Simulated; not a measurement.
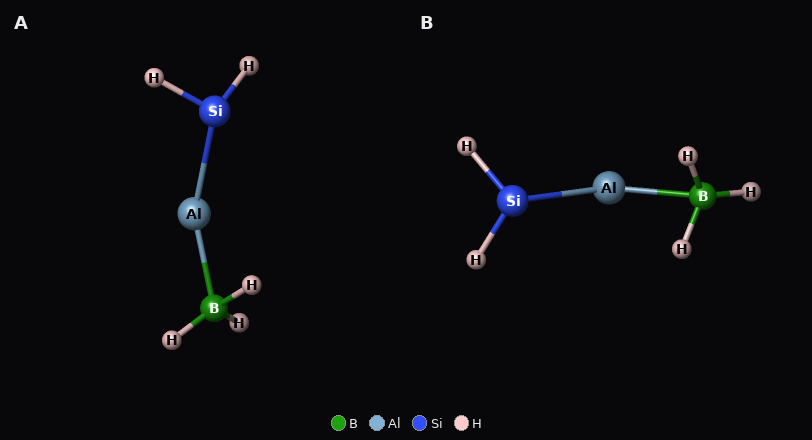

2 stationary structures of one formula. State: neutral, doublet. Geometries: PBE-D4/def2-SVP. Electronic energies: PBE-D4/def2-SVP, without zero-point energy. No frequency run is at hand to confirm each as a minimum.

### Which is lowest in energy, and by how much?

B is lowest (C1); A lies 1.0 kcal/mol above it.

Cost: of two timed runs behind this (inputs of 8 atoms), the shorter needed 23 s of wall time and the longer 48 s, on 2 threads of Arm Neoverse V1. The hosts were shared, and the program was a development build.
